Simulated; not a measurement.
**Nudged elastic band of SiH5O4F (part 1 of 2)**

SiH5O4F, computed with RKS PBE0/def2-SVP.

The run did not end well. One setting was made poor on purpose. It belongs to a series of runs on one base structure; here: band between the two ends.

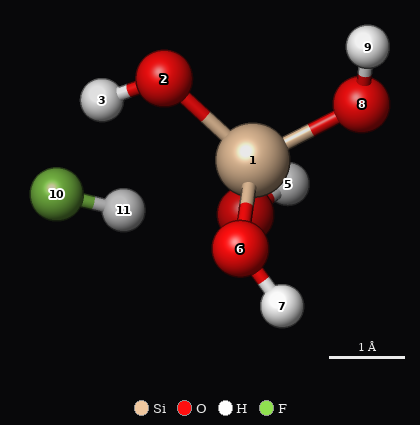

Fig. 1: The starting structure (ball-and-stick view, seen at a tilt; atoms are numbered from 1 in the order of the input). Bond lengths as drawn: F–H 0.95 Å, H–O 0.96 to 0.97 Å and O–Si 1.63 to 1.69 Å.

The input:
```yaml
crystal:
  periodic: [false, false, false]
  atoms:
    - { symbol: Si, position_ang: [-0.465008, -0.219551, 0.147668] }
    - { symbol: O, position_ang: [-0.616244, -0.233338, 1.773241] }
    - { symbol: H, position_ang: [-0.120918, 0.487756, 2.195613] }
    - { symbol: O, position_ang: [1.098248, 0.216514, -0.308561] }
    - { symbol: H, position_ang: [1.674069, -0.538123, -0.478643] }
    - { symbol: O, position_ang: [-1.476016, 0.904302, -0.487324] }
    - { symbol: H, position_ang: [-1.367371, 1.09884, -1.422488] }
    - { symbol: O, position_ang: [-0.660865, -1.740013, -0.448357] }
    - { symbol: H, position_ang: [-1.277902, -2.310556, 0.019061] }
    - { symbol: F, position_ang: [1.365259, 1.679415, 1.771374] }
    - { symbol: H, position_ang: [1.501451, 1.223752, 0.950716] }
basis:
  gaussian: { orbitals: def2-SVP }
hamiltonian:
  xc: pbe0
neb:
  order_check: false
  images: 9
  f_tol: 0.05
  max_iterations: 3
  final_atoms:
    - { symbol: Si, position_ang: [0.74830291, 0.19743082, -0.24202928] }
    - { symbol: O, position_ang: [-1.48982501, -0.44311138, 2.11373332] }
    - { symbol: H, position_ang: [-1.57138698, 0.24452891, 1.42880988] }
    - { symbol: O, position_ang: [0.93191891, -0.10348668, -1.84285119] }
    - { symbol: H, position_ang: [1.25203628, -0.97762672, -2.08246439] }
    - { symbol: O, position_ang: [-0.63232232, 1.09762822, -0.02209856] }
    - { symbol: H, position_ang: [-0.89797007, 1.65844542, -0.75806268] }
    - { symbol: O, position_ang: [0.6568105, -1.14184565, 0.66749779] }
    - { symbol: H, position_ang: [-0.09250748, -1.11852307, 1.3091229] }
    - { symbol: F, position_ang: [1.98911731, 1.11289073, 0.23285438] }
    - { symbol: H, position_ang: [-1.23947105, 0.04266741, 2.90778781] }
  initial_path:
    images:
      - { positions_ang: [[-0.465008, -0.219551, 0.147668], [-0.616244, -0.233338, 1.773241], [-0.120918, 0.487756, 2.195613], [1.098248, 0.216514, -0.308561], [1.674069, -0.538123, -0.478643], [-1.476016, 0.904302, -0.487324], [-1.367371, 1.09884, -1.422488], [-0.660865, -1.740013, -0.448357], [-1.277902, -2.310556, 0.019061], [1.365259, 1.679415, 1.771374], [1.501451, 1.223752, 0.950716]] }
      - { positions_ang: [[-0.37087997, -0.17859773, 0.11876954], [-0.49588739, -0.16999086, 1.82473289], [-0.27947187, 0.34573624, 2.23131158], [1.19733656, 0.17921813, -0.35551673], [1.72999521, -0.61275015, -0.5051209], [-1.34899352, 0.98146973, -0.51555664], [-1.45091978, 1.08019937, -1.3073382], [-0.67222828, -1.68113519, -0.45764308], [-1.25402541, -2.22713908, 0.07440351], [1.27674787, 1.65363631, 1.52373763], [1.32302956, 1.19835123, 1.08052041]] }
      - { positions_ang: [[-0.27675193, -0.13764446, 0.08987108], [-0.37553078, -0.10664373, 1.87622477], [-0.43802573, 0.20371648, 2.26701015], [1.29642512, 0.14192227, -0.40247246], [1.78592142, -0.68737729, -0.5315988], [-1.22197104, 1.05863746, -0.54378928], [-1.53446856, 1.06155873, -1.1921884], [-0.68359156, -1.62225738, -0.46692916], [-1.23014881, -2.14372216, 0.12974603], [1.18823674, 1.62785762, 1.27610126], [1.14460813, 1.17295047, 1.21032481]] }
      - { positions_ang: [[-0.1826239, -0.09669119, 0.06097262], [-0.25517417, -0.04329659, 1.92771666], [-0.5965796, 0.06169673, 2.30270873], [1.39551368, 0.1046264, -0.44942819], [1.84184763, -0.76200444, -0.5580767], [-1.09494856, 1.13580519, -0.57202192], [-1.61801734, 1.0429181, -1.0770386], [-0.69495483, -1.56337957, -0.47621524], [-1.20627222, -2.06030524, 0.18508854], [1.09972562, 1.60207893, 1.02846488], [0.96618669, 1.1475497, 1.34012922]] }
      - { positions_ang: [[-0.08849586, -0.05573792, 0.03207416], [-0.13481756, 0.02005054, 1.97920854], [-0.75513347, -0.08032303, 2.3384073], [1.49460224, 0.06733053, -0.49638392], [1.89777385, -0.83663159, -0.5845546], [-0.96792608, 1.21297291, -0.60025456], [-1.70156612, 1.02427746, -0.9618888], [-0.70631811, -1.50450176, -0.48550132], [-1.18239562, -1.97688833, 0.24043105], [1.01121449, 1.57630024, 0.78082851], [0.78776526, 1.12214894, 1.46993362]] }
      - { positions_ang: [[0.00563217, -0.01478465, 0.0031757], [-0.01446095, 0.08339768, 2.03070043], [-0.91368733, -0.22234279, 2.37410588], [1.5936908, 0.03003467, -0.54333965], [1.95370006, -0.91125874, -0.6110325], [-0.8409036, 1.29014064, -0.6284872], [-1.7851149, 1.00563683, -0.84673899], [-0.71768139, -1.44562395, -0.4947874], [-1.15851903, -1.89347141, 0.29577357], [0.92270336, 1.55052155, 0.53319214], [0.60934382, 1.09674817, 1.59973803]] }
      - { positions_ang: [[0.15416632, 0.02765844, -0.04586529], [-0.30953376, -0.02190413, 2.04730701], [-1.04522726, -0.12896845, 2.18504668], [1.46133642, 0.0033304, -0.80324196], [1.8133673, -0.92453233, -0.90531887], [-0.79918735, 1.25163816, -0.50720947], [-1.60768593, 1.13619854, -0.82900373], [-0.44278301, -1.38486829, -0.26233036], [-0.94531672, -1.73848174, 0.49844343], [1.13598615, 1.46299539, 0.47312459], [0.23958085, 0.88593202, 1.86134798]] }
      - { positions_ang: [[0.30270047, 0.07010154, -0.09490629], [-0.60460658, -0.12720595, 2.06391359], [-1.17676719, -0.03559411, 1.99598748], [1.32898204, -0.02337387, -1.06314427], [1.67303454, -0.93780593, -1.19960525], [-0.75747109, 1.21313567, -0.38593174], [-1.43025697, 1.26676026, -0.81126847], [-0.16788463, -1.32411263, -0.02987332], [-0.73211441, -1.58349207, 0.7011133], [1.34926894, 1.37546922, 0.41305704], [-0.13018213, 0.67511587, 2.12295794]] }
      - { positions_ang: [[0.45123462, 0.11254463, -0.14394729], [-0.89967939, -0.23250776, 2.08052017], [-1.30830712, 0.05778023, 1.80692828], [1.19662766, -0.05007814, -1.32304657], [1.53270179, -0.95107953, -1.49389163], [-0.71575483, 1.17463319, -0.26465401], [-1.252828, 1.39732198, -0.79353321], [0.10701374, -1.26335697, 0.20258371], [-0.5189121, -1.42850241, 0.90378317], [1.56255173, 1.28794306, 0.35298948], [-0.4999451, 0.46429972, 2.3845679]] }
      - { positions_ang: [[0.59976877, 0.15498773, -0.19298828], [-1.1947522, -0.33780957, 2.09712674], [-1.43984705, 0.15115457, 1.61786908], [1.06427329, -0.07678241, -1.58294888], [1.39236903, -0.96435312, -1.78817801], [-0.67403858, 1.1361307, -0.14337629], [-1.07539904, 1.5278837, -0.77579794], [0.38191212, -1.20260131, 0.43504075], [-0.30570979, -1.27351274, 1.10645304], [1.77583452, 1.20041689, 0.29292193], [-0.86970808, 0.25348356, 2.64617786]] }
      - { positions_ang: [[0.74830291, 0.19743082, -0.24202928], [-1.48982501, -0.44311138, 2.11373332], [-1.57138698, 0.24452891, 1.42880988], [0.93191891, -0.10348668, -1.84285119], [1.25203628, -0.97762672, -2.08246439], [-0.63232232, 1.09762822, -0.02209856], [-0.89797007, 1.65844542, -0.75806268], [0.6568105, -1.14184565, 0.66749779], [-0.09250748, -1.11852307, 1.3091229], [1.98911731, 1.11289073, 0.23285438], [-1.23947105, 0.04266741, 2.90778781]] }
```

Run on 4 threads of Arm Neoverse V2, 24 GiB of memory available, shared host.

Command:
```bash
dft run input.yaml --threads 4 --pin off --max-ram 5120MiB --backend cpu --events-out ev --progress --plain --runs-dir out
```

The program's output:
```
Engine: dft, aarch64-unknown-linux-gnu
Functional definition: PBE0
  parameter a = 0.25
  parameter kappa = 0.804
  parameter beta = 0.06672455060314922
  exchange = (1 - a)*pbe_x(kappa = kappa, mu = beta*pi^2/3) + a*exact_x
  correlation = pbe_c(beta = beta)
1136 factors; integrals over basis functions are off by at most 4.1e-4 eV
mean field evaluation 1: about -18832.1561 eV, gradient 8.5e1 eV
mean field evaluation 2: about -18823.7771 eV, gradient 1.1e2 eV
mean field evaluation 4: about -18843.9738 eV, gradient 2.5e0 eV
mean field evaluation 8: about -18843.9953 eV, gradient 1.3e-1 eV
mean field -18843.99537236 eV, -692.5040570154 hartree, gradient 4.4e-5 eV, S^2 0.000000; 0 other end points of the search recorded, 0 dependent functions left out
the calculation of the forces begins
reference -18843.99539500 eV, -692.5040578475 hartree; 30, 30 occupied and 83, 83 virtual orbitals, 1136 factors
1129 factors; integrals over basis functions are off by at most 8.8e-4 eV
mean field evaluation 16: about -18832.5854 eV, gradient 8.5e1 eV
mean field -18844.41454280 eV, -692.5194612450 hartree, gradient 8.7e-5 eV, S^2 0.000000; 0 other end points of the search recorded, 0 dependent functions left out
[... from here on the field's lines of each further geometry are left out, up to the last ...]
NEB iter   1: max|band force component| = 2.269e2 eV/Å  barrier→ = 52.6472 eV  barrier← = 53.0664 eV  Δτ_max = 0.2000 Å  (278 SCF iters)
NEB iter   2: max|band force component| = 1.037e2 eV/Å  barrier→ = 15.5459 eV  barrier← = 15.9650 eV  Δτ_max = 0.2000 Å  (273 SCF iters)
the calculation of the forces begins
reference -18843.12133226 eV, -692.4719366340 hartree; 30, 30 occupied and 83, 83 virtual orbitals, 1132 factors
these checks for a lower state are left out or cut short: starts, cluster_reference, orbital_swaps, neighbouring_geometries, increment
1129 factors; integrals over basis functions are off by at most 7.2e-4 eV
mean field evaluation 288: about -18843.9624 eV, gradient 9.3e0 eV
mean field -18844.20633971 eV, -692.5118099226 hartree, gradient 7.8e-6 eV, S^2 0.000000; 0 other end points of the search recorded, 0 dependent functions left out
the calculation of the forces begins
reference -18844.20636363 eV, -692.5118108015 hartree; 30, 30 occupied and 83, 83 virtual orbitals, 1129 factors
NEB iter   3: max|band force component| = 3.158e1 eV/Å  barrier→ = 6.0284 eV  barrier← = 6.4476 eV  Δτ_max = 0.2000 Å  (249 SCF iters)
```

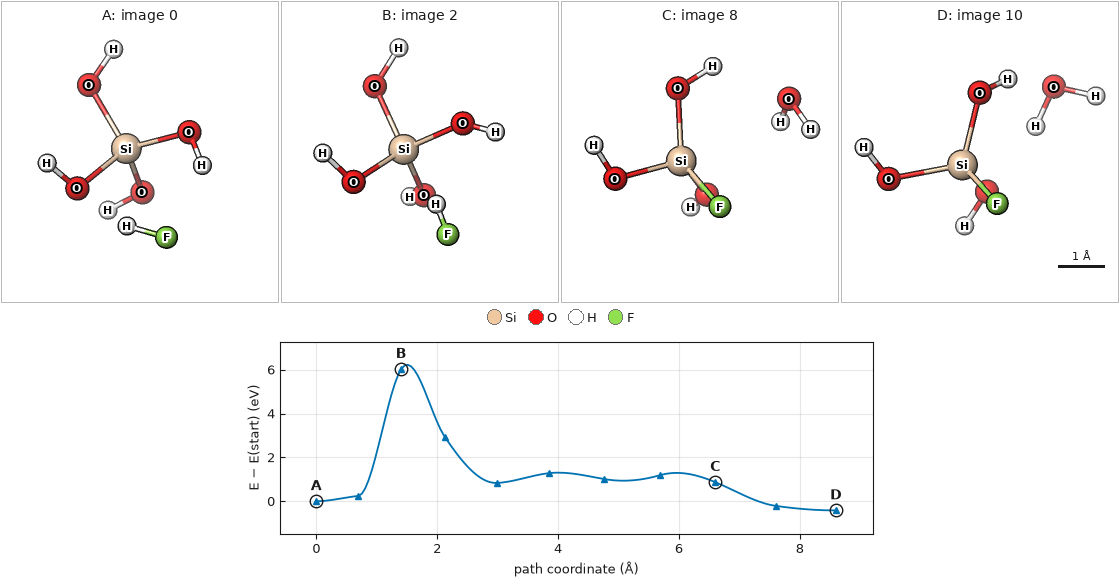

Fig. 2: Images of the last band (counted from 0; ball-and-stick, seen at a tilt) above the energy along the path; the line is a cubic interpolation that uses the forces. The highest image is number 2, 6.028 eV above the start and 6.448 eV above the end; the end lies 0.419 eV below the start. A further maximum stands at image 5, 1.283 eV from the start. A further maximum stands at image 7, 1.188 eV from the start. The path is 8.60 Å long. The band had not converged after 3 iterations.

Timing: the PBE0/def2-SVP path search behind this (11 atoms in its input) lasted 46 s of wall time on 4 threads of Arm Neoverse V2. The machine was shared, and the program was a development build.
